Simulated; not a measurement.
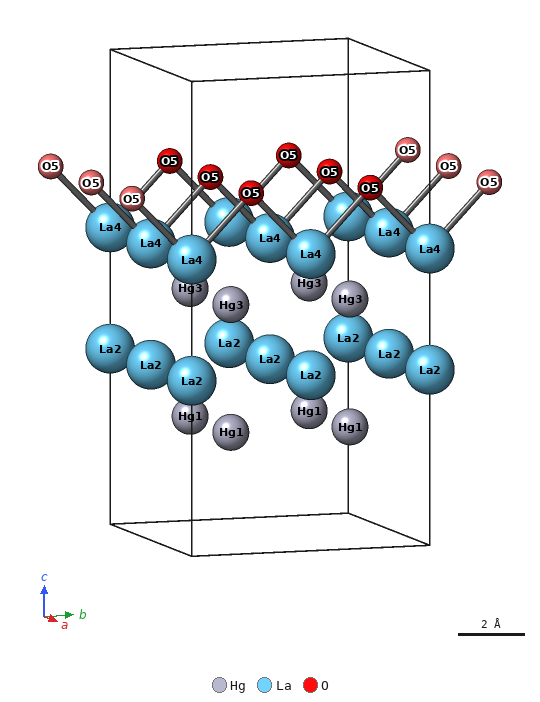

Fig. 1: The input geometry (ball-and-stick view of the 2 × 2 repeat of the cell, with the vacuum cut short, seen slightly off an axis; neighbours outside the cell are drawn fainter; atoms are numbered from 1 in the order of the input). An atom can appear more than once, as a periodic image.

**Run report: La2Hg2O, geometry relaxation (part 1 of 2)**

- system: La2Hg2O (slab, 5 atoms in the cell)
- method: DFT, LDA, plane waves, PAW, no spin polarisation

The input holds or restrains some coordinates. Forces given for the steps count only the free coordinates. Figures and captions count atoms from 1; the log counts them from 0 in places.

The input
```yaml
crystal:
  lattice:
    - [3.8369977981, 0.0, 0.0]
    - [0.0, 3.8369977981, 0.0]
    - [0.0, 0.0, 24.7554966972]
  atoms:
    - { symbol: Hg, position: [0.5, 0.5, 0.3433580874] }
    - { symbol: La, position: [0.0, 0.0, 0.420855983] }
    - { symbol: Hg, position: [0.5, 0.5, 0.5021720845] }
    - { symbol: La, position: [0.0, 0.0, 0.5715122296] }
    - { symbol: O, position: [0.0, 0.5, 0.6506865651] }
kpoints:
  mp_grid: { grid: [8, 8, 1] }
hamiltonian:
  xc: lda
scf:
  occupations: { method: gaussian, width: 0.1 }
output:
  forces: true
  eigenvalues: true
relax:
  adjacent_minimum: "off"
  f_tol: 0.03
  max_steps: 70
  constraints: [{ sites: [0, 1] }]
efield:
  axis: 3
  dipole_correction: true
  ramp_width: 0.04
```

Machine: 4 threads of Arm Neoverse V2, 24 GiB of memory available, shared host.

Launched with:
```bash
dft run input.yaml --threads 4 --pin off --max-ram 10240MiB --backend cpu --events-out ev --progress --plain --runs-dir out
```

The program's output
```
Engine: dft, aarch64-unknown-linux-gnu
Pseudopotentials: kind: paw
Pseudopotential: Hg, paw, valence charge 20, recommended cutoff 420 eV (normal), Hg.paw
Pseudopotential: La, paw, valence charge 11, recommended cutoff 420 eV (normal), La.paw
Pseudopotential: O, paw, valence charge 6, recommended cutoff 420 eV (normal), O.paw
Functional definition: SPW92
  exchange = slater_x
  correlation = pw_c
Crystal: 5 atoms, lattice volume = 364.464 Å³
Basis set: ecut = 420 eV, 7155 PW (Γ)
Bands: 41, of which v1, the nominal top of the filled ones, is band 34 counted from 1 (33 counted from 0)
Symmetry: 4 space group operations
Space group: Pmm2 (ITA 25), of the structure as read, at distance tolerance 7.1e-5 Å
k-points: 25 of 64
Non-local potential: Hg, projectors of the file, l = 0: 3, l = 1: 2, l = 2: 2, l = 3: 1
Non-local potential: La, projectors of the file, l = 0: 3, l = 1: 2, l = 2: 2, l = 3: 3
Non-local potential: O, projectors of the file, l = 0: 2, l = 1: 2, l = 2: 1
PAW form: soft (Blöchl's): semilocal exchange-correlation on the pseudo side does not see the compensation charge
PAW frozen core: Hg, regenerated for the run's functional, and the local potential with it (the file was generated under x = pbe(κ = 0.804, μ = 0.2195149727645171), c = pbe(β = 0.06672455060314922))
PAW frozen core: La, regenerated for the run's functional, and the local potential with it (the file was generated under x = pbe(κ = 0.804, μ = 0.2195149727645171), c = pbe(β = 0.06672455060314922))
PAW frozen core: O, regenerated for the run's functional, and the local potential with it (the file was generated under x = pbe(κ = 0.804, μ = 0.2195149727645171), c = pbe(β = 0.06672455060314922))
PAW one-centre angular grid: Hg, 590 points (default); XC on 64 Gauss nodes
PAW one-centre angular grid: La, 590 points (default); XC on 64 Gauss nodes
PAW one-centre angular grid: O, 110 points (default); XC on 64 Gauss nodes
Initial density: superposition of atomic densities (neutral atoms: chi_scale 0, normalization atom), corrected by the library's trained network
Initial wavefunctions: pseudopotential atomic-orbital guess
Functional: x = slater, c = lda
SCF iter   1: F=—  HF=-39750.970036 eV  |F-HF|=—  |Δ(HF+E_count)|=         —  Δρ=2.61e-2  dr2=1.46e1  ethr=1.77e-3  p=-0.382 e·Å  D=-1.89e-1 V/Å  ΔV_dip=4.69 eV  dr2_dipole=5.88e0  V_vac-E_F(+/−)=8.59/3.90 eV  ⟨swp⟩=11.5  Hψ=5261  notcnv=0
efield: sawtooth ramp at fractional position 0.9770 (placed from the atoms, in the widest stretch of the axis that holds none; the zero of the levels goes with the place), width 0.0400; the density the first Hamiltonian is built on has a dipole p = -0.382 e·Å; the dipole correction subtracts the counter field D = -1.89e-1 V/Å, which shifts the + side's vacuum level by +4.69 eV against the − side's; the planar-averaged density in the ramp window peaks in size at 1.0e-5 e/Å³
preconditioner: auto → LDOS  [metal: Δε(μ)=0.012 eV  Ē_g=9.178 eV  σ=0.100 eV  W_gap=0.07  n_scr=52 (ndim 8)  ℏωp=13.5 eV  f_vac=0.591  D(μ)=10.08/eV (n_scr^D=68)  β→1.0]
SCF iter   2: F=—  HF=-39750.765181 eV  |F-HF|=—  |Δ(HF+E_count)|=   2.05e-1  Δρ=7.03e-3  dr2=8.35e-1  ethr=1.77e-3  p=-0.379 e·Å  D=-1.88e-1 V/Å  ΔV_dip=4.66 eV  dr2_dipole=3.67e-1  V_vac-E_F(+/−)=8.73/4.08 eV  ⟨swp⟩=4.3  Hψ=1602  notcnv=0  defer=28
SCF iter   3: F=—  HF=-39750.772384 eV  |F-HF|=—  |Δ(HF+E_count)|=   7.20e-3  Δρ=4.72e-3  dr2=5.06e-2  ethr=1.23e-3  p=-0.370 e·Å  D=-1.84e-1 V/Å  ΔV_dip=4.55 eV  dr2_dipole=1.04e-2  V_vac-E_F(+/−)=8.79/4.24 eV  ⟨swp⟩=4.6  Hψ=1527  notcnv=0  defer=27
SCF iter   4: F=—  HF=-39750.767345 eV  |F-HF|=—  |Δ(HF+E_count)|=   5.04e-3  Δρ=1.33e-3  dr2=2.46e-2  ethr=7.45e-5  p=-0.368 e·Å  D=-1.83e-1 V/Å  ΔV_dip=4.52 eV  dr2_dipole=9.64e-3  V_vac-E_F(+/−)=8.80/4.28 eV  ⟨swp⟩=3.0  Hψ=1533  notcnv=0  defer=29
SCF iter   5: F=—  HF=-39750.766879 eV  |F-HF|=—  |Δ(HF+E_count)|=   4.67e-4  Δρ=2.31e-4  dr2=4.98e-4  ethr=3.62e-5  p=-0.366 e·Å  D=-1.82e-1 V/Å  ΔV_dip=4.50 eV  dr2_dipole=1.79e-5  V_vac-E_F(+/−)=8.81/4.31 eV  ⟨swp⟩=1.8  Hψ=1047  notcnv=0  defer=29
SCF iter   6: F=—  HF=-39750.766623 eV  |F-HF|=—  |Δ(HF+E_count)|=   2.55e-4  Δρ=1.05e-4  dr2=9.67e-5  ethr=7.33e-7  p=-0.365 e·Å  D=-1.81e-1 V/Å  ΔV_dip=4.48 eV  dr2_dipole=2.64e-5  V_vac-E_F(+/−)=8.81/4.33 eV  ⟨swp⟩=3.4  Hψ=1639  notcnv=0  defer=29
SCF iter   7: F=-39750.766638 eV  HF=-39750.766646 eV  |F-HF|=8.27e-6  |Δ(HF+E_count)|=   2.29e-5  Δρ=3.98e-5  dr2=1.11e-5  ethr=3.31e-8  p=-0.365 e·Å  D=-1.81e-1 V/Å  ΔV_dip=4.48 eV  dr2_dipole=1.67e-6  V_vac-E_F(+/−)=8.81/4.33 eV  ⟨swp⟩=18.0  Hψ=6280  notcnv=0
SCF 1 converged in 7 iterations: F = -39750.766638 eV  dr2 = 1.11e-5
  greatest PAW one-centre occupation: 1.000 electrons in one spin orbital (limit 2), on the Hg atom at site 2 (counted from 0), in its partial waves of l = 0
relax step   1: F+E_penalty+E_count = -39750.76663812 eV  Δ(F+E_penalty+E_count) = +0.000e0 eV  max|allowed force component| = 5.252e0 eV/Å  Δτ_max = 0.0000 Å  (7 SCF iters, dr2 threshold 2.25e-5 eV, accepted)
Initial density: handed on by an earlier stage of this run
Initial wavefunctions: those handed on with the density
iter 1 solved again at ethr=2.47e-3 eV; its pass at ethr=3.10e-3 eV (dr2=1.68e0 eV) is discarded
SCF iter   1: F=—  HF=-39752.909885 eV  |F-HF|=—  |Δ(HF+E_count)|=         —  Δρ=1.59e-2  dr2=1.69e0  ethr=2.47e-3  p=-0.365 e·Å  D=-1.81e-1 V/Å  ΔV_dip=4.48 eV  dr2_dipole=1.40e-1  V_vac-E_F(+/−)=8.81/4.33 eV  ⟨swp⟩=1.0  Hψ=4382  notcnv=0  defer=2
efield: sawtooth ramp at fractional position 0.9770 (handed on by an earlier solve), width 0.0400; the density the first Hamiltonian is built on has a dipole p = -0.365 e·Å; the dipole correction subtracts the counter field D = -1.81e-1 V/Å, which shifts the + side's vacuum level by +4.48 eV against the − side's; the planar-averaged density in the ramp window peaks in size at 5.8e-6 e/Å³
preconditioner: auto → LDOS  [metal: Δε(μ)=0.005 eV  Ē_g=9.406 eV  σ=0.100 eV  W_gap=0.03  n_scr=52 (ndim 8)  ℏωp=13.5 eV  f_vac=0.589  D(μ)=6.65/eV (n_scr^D=42)  β→1.0]
SCF iter   2: F=—  HF=-39752.764185 eV  |F-HF|=—  |Δ(HF+E_count)|=   1.46e-1  Δρ=1.22e-2  dr2=5.92e-1  ethr=2.47e-3  p=-0.285 e·Å  D=-1.41e-1 V/Å  ΔV_dip=3.50 eV  dr2_dipole=2.00e-2  V_vac-E_F(+/−)=7.79/4.29 eV  ⟨swp⟩=3.0  Hψ=1709  notcnv=0  defer=2
SCF iter   3: F=—  HF=-39752.706098 eV  |F-HF|=—  |Δ(HF+E_count)|=   5.81e-2  Δρ=3.25e-3  dr2=1.16e-1  ethr=8.70e-4  p=-0.308 e·Å  D=-1.53e-1 V/Å  ΔV_dip=3.79 eV  dr2_dipole=1.82e-2  V_vac-E_F(+/−)=8.11/4.32 eV  ⟨swp⟩=2.3  Hψ=1879  notcnv=0  defer=24
SCF iter   4: F=—  HF=-39752.697623 eV  |F-HF|=—  |Δ(HF+E_count)|=   8.47e-3  Δρ=1.01e-3  dr2=1.16e-2  ethr=1.70e-4  p=-0.316 e·Å  D=-1.57e-1 V/Å  ΔV_dip=3.88 eV  dr2_dipole=5.09e-4  V_vac-E_F(+/−)=8.19/4.31 eV  ⟨swp⟩=2.0  Hψ=1122  notcnv=0  defer=24
SCF iter   5: F=—  HF=-39752.695939 eV  |F-HF|=—  |Δ(HF+E_count)|=   1.68e-3  Δρ=3.89e-4  dr2=1.67e-3  ethr=1.70e-5  p=-0.317 e·Å  D=-1.57e-1 V/Å  ΔV_dip=3.90 eV  dr2_dipole=3.55e-4  V_vac-E_F(+/−)=8.21/4.31 eV  ⟨swp⟩=2.1  Hψ=1565  notcnv=0  defer=25
SCF iter   6: F=—  HF=-39752.695896 eV  |F-HF|=—  |Δ(HF+E_count)|=   4.26e-5  Δρ=2.34e-4  dr2=6.24e-4  ethr=2.45e-6  p=-0.317 e·Å  D=-1.57e-1 V/Å  ΔV_dip=3.89 eV  dr2_dipole=7.54e-5  V_vac-E_F(+/−)=8.21/4.32 eV  ⟨swp⟩=2.0  Hψ=1510  notcnv=0  defer=25
SCF iter   7: F=-39752.695798 eV  HF=-39752.695840 eV  |F-HF|=4.16e-5  |Δ(HF+E_count)|=   5.60e-5  Δρ=9.62e-5  dr2=6.16e-5  ethr=1.47e-7  p=-0.317 e·Å  D=-1.57e-1 V/Å  ΔV_dip=3.89 eV  dr2_dipole=1.19e-6  V_vac-E_F(+/−)=8.21/4.32 eV  ⟨swp⟩=16.0  Hψ=7331  notcnv=0
SCF 2 converged in 7 iterations: F = -39752.695798 eV  dr2 = 6.16e-5
relax step   2: F+E_penalty+E_count = -39752.69579841 eV  Δ(F+E_penalty+E_count) = -1.929e0 eV  max|allowed force component| = 5.054e0 eV/Å  Δτ_max = 0.1950 Å  (7 SCF iters, dr2 threshold 1.00e-4 eV, accepted)
iter 1 solved again at ethr=9.34e-4 eV; its pass at ethr=3.10e-3 eV (dr2=6.35e-1 eV) is discarded
SCF iter   1: F=—  HF=-39754.451711 eV  |F-HF|=—  |Δ(HF+E_count)|=         —  Δρ=1.07e-2  dr2=6.15e-1  ethr=9.34e-4  p=-0.317 e·Å  D=-1.57e-1 V/Å  ΔV_dip=3.89 eV  dr2_dipole=1.00e-1  V_vac-E_F(+/−)=8.14/4.25 eV  ⟨swp⟩=1.1  Hψ=4407  notcnv=0  defer=18
efield: sawtooth ramp at fractional position 0.9770 (handed on by an earlier solve), width 0.0400; the density the first Hamiltonian is built on has a dipole p = -0.317 e·Å; the dipole correction subtracts the counter field D = -1.57e-1 V/Å, which shifts the + side's vacuum level by +3.89 eV against the − side's; the planar-averaged density in the ramp window peaks in size at 6.1e-6 e/Å³
preconditioner: auto → LDOS  [metal: Δε(μ)=0.018 eV  Ē_g=9.496 eV  σ=0.100 eV  W_gap=0.10  n_scr=52 (ndim 8)  ℏωp=13.5 eV  f_vac=0.590  D(μ)=6.40/eV (n_scr^D=34)  β→1.0]
SCF iter   2: F=—  HF=-39754.406956 eV  |F-HF|=—  |Δ(HF+E_count)|=   4.48e-2  Δρ=1.26e-2  dr2=5.24e-1  ethr=9.05e-4  p=-0.106 e·Å  D=-5.26e-2 V/Å  ΔV_dip=1.30 eV  dr2_dipole=9.48e-3  V_vac-E_F(+/−)=5.59/4.29 eV  ⟨swp⟩=3.5  Hψ=2032  notcnv=0  defer=19
SCF iter   3: F=—  HF=-39754.276840 eV  |F-HF|=—  |Δ(HF+E_count)|=   1.30e-1  Δρ=2.17e-3  dr2=3.32e-2  ethr=7.70e-4  p=-0.189 e·Å  D=-9.37e-2 V/Å  ΔV_dip=2.32 eV  dr2_dipole=2.98e-3  V_vac-E_F(+/−)=6.60/4.28 eV  ⟨swp⟩=2.6  Hψ=1966  notcnv=0  defer=23
SCF iter   4: F=—  HF=-39754.272671 eV  |F-HF|=—  |Δ(HF+E_count)|=   4.17e-3  Δρ=4.86e-4  dr2=5.47e-3  ethr=4.88e-5  p=-0.184 e·Å  D=-9.14e-2 V/Å  ΔV_dip=2.26 eV  dr2_dipole=1.34e-3  V_vac-E_F(+/−)=6.55/4.29 eV  ⟨swp⟩=2.2  Hψ=1355  notcnv=0  defer=23
SCF iter   5: F=—  HF=-39754.272179 eV  |F-HF|=—  |Δ(HF+E_count)|=   4.91e-4  Δρ=2.38e-4  dr2=7.28e-4  ethr=8.04e-6  p=-0.179 e·Å  D=-8.87e-2 V/Å  ΔV_dip=2.20 eV  dr2_dipole=2.45e-5  V_vac-E_F(+/−)=6.48/4.29 eV  ⟨swp⟩=2.0  Hψ=1430  notcnv=0  defer=23
SCF iter   6: F=-39754.272113 eV  HF=-39754.272138 eV  |F-HF|=2.54e-5  |Δ(HF+E_count)|=   4.15e-5  Δρ=8.68e-5  dr2=5.37e-5  ethr=1.47e-7  p=-0.180 e·Å  D=-8.92e-2 V/Å  ΔV_dip=2.21 eV  dr2_dipole=1.79e-7  V_vac-E_F(+/−)=6.50/4.29 eV  ⟨swp⟩=14.0  Hψ=6802  notcnv=0
SCF 3 converged in 6 iterations: F = -39754.272113 eV  dr2 = 5.37e-5
relax step   3: F+E_penalty+E_count = -39754.27211263 eV  Δ(F+E_penalty+E_count) = -1.576e0 eV  max|allowed force component| = 2.717e0 eV/Å  Δτ_max = 0.1964 Å  (6 SCF iters, dr2 threshold 1.00e-4 eV, accepted)
iter 1 solved again at ethr=8.42e-4 eV; its pass at ethr=3.10e-3 eV (dr2=5.73e-1 eV) is discarded
SCF iter   1: F=—  HF=-39754.852095 eV  |F-HF|=—  |Δ(HF+E_count)|=         —  Δρ=7.25e-3  dr2=5.67e-1  ethr=8.42e-4  p=-0.180 e·Å  D=-8.92e-2 V/Å  ΔV_dip=2.21 eV  dr2_dipole=1.69e-1  V_vac-E_F(+/−)=6.45/4.24 eV  ⟨swp⟩=1.1  Hψ=4266  notcnv=0  defer=7
efield: sawtooth ramp at fractional position 0.9770 (handed on by an earlier solve), width 0.0400; the density the first Hamiltonian is built on has a dipole p = -0.180 e·Å; the dipole correction subtracts the counter field D = -8.92e-2 V/Å, which shifts the + side's vacuum level by +2.21 eV against the − side's; the planar-averaged density in the ramp window peaks in size at 2.9e-6 e/Å³
preconditioner: auto → LDOS  [metal: Δε(μ)=0.006 eV  Ē_g=9.646 eV  σ=0.100 eV  W_gap=0.03  n_scr=52 (ndim 8)  ℏωp=13.5 eV  f_vac=0.594  D(μ)=5.77/eV (n_scr^D=24)  β→1.0]
SCF iter   2: F=—  HF=-39754.770384 eV  |F-HF|=—  |Δ(HF+E_count)|=   8.17e-2  Δρ=7.49e-3  dr2=2.89e-1  ethr=8.34e-4  p=0.045 e·Å  D=2.23e-2 V/Å  ΔV_dip=-0.55 eV  dr2_dipole=1.17e-2  V_vac-E_F(+/−)=3.72/4.27 eV  ⟨swp⟩=4.2  Hψ=2002  notcnv=0  defer=9
SCF iter   3: F=—  HF=-39754.677276 eV  |F-HF|=—  |Δ(HF+E_count)|=   9.31e-2  Δρ=2.34e-3  dr2=2.24e-2  ethr=4.25e-4  p=-0.035 e·Å  D=-1.75e-2 V/Å  ΔV_dip=0.43 eV  dr2_dipole=1.77e-3  V_vac-E_F(+/−)=4.70/4.27 eV  ⟨swp⟩=3.0  Hψ=2015  notcnv=0  defer=23
SCF iter   4: F=—  HF=-39754.673877 eV  |F-HF|=—  |Δ(HF+E_count)|=   3.40e-3  Δρ=1.35e-3  dr2=8.19e-3  ethr=3.29e-5  p=-0.027 e·Å  D=-1.34e-2 V/Å  ΔV_dip=0.33 eV  dr2_dipole=6.68e-4  V_vac-E_F(+/−)=4.61/4.27 eV  ⟨swp⟩=2.3  Hψ=1651  notcnv=0  defer=21
SCF iter   5: F=—  HF=-39754.672480 eV  |F-HF|=—  |Δ(HF+E_count)|=   1.40e-3  Δρ=2.88e-4  dr2=4.13e-4  ethr=1.20e-5  p=-0.022 e·Å  D=-1.07e-2 V/Å  ΔV_dip=0.27 eV  dr2_dipole=2.53e-5  V_vac-E_F(+/−)=4.54/4.28 eV  ⟨swp⟩=2.0  Hψ=1426  notcnv=0  defer=21
SCF iter   6: F=-39754.672447 eV  HF=-39754.672459 eV  |F-HF|=1.27e-5  |Δ(HF+E_count)|=   2.09e-5  Δρ=7.58e-5  dr2=3.75e-5  ethr=1.47e-7  p=-0.020 e·Å  D=-1.01e-2 V/Å  ΔV_dip=0.25 eV  dr2_dipole=4.51e-8  V_vac-E_F(+/−)=4.53/4.28 eV  ⟨swp⟩=13.6  Hψ=7208  notcnv=0
SCF 4 converged in 6 iterations: F = -39754.672447 eV  dr2 = 3.75e-5
relax step   4: F+E_penalty+E_count = -39754.67244667 eV  Δ(F+E_penalty+E_count) = -4.003e-1 eV  max|allowed force component| = 5.565e-1 eV/Å  Δτ_max = 0.1943 Å  (6 SCF iters, dr2 threshold 1.00e-4 eV, accepted)
iter 1 solved again at ethr=5.65e-4 eV; its pass at ethr=3.10e-3 eV (dr2=3.84e-1 eV) is discarded
```

The run behind this (5 atoms in its input) needed 58 s (wall time) on 4 threads of Arm Neoverse V2. The machine was shared, and the program was a development build.
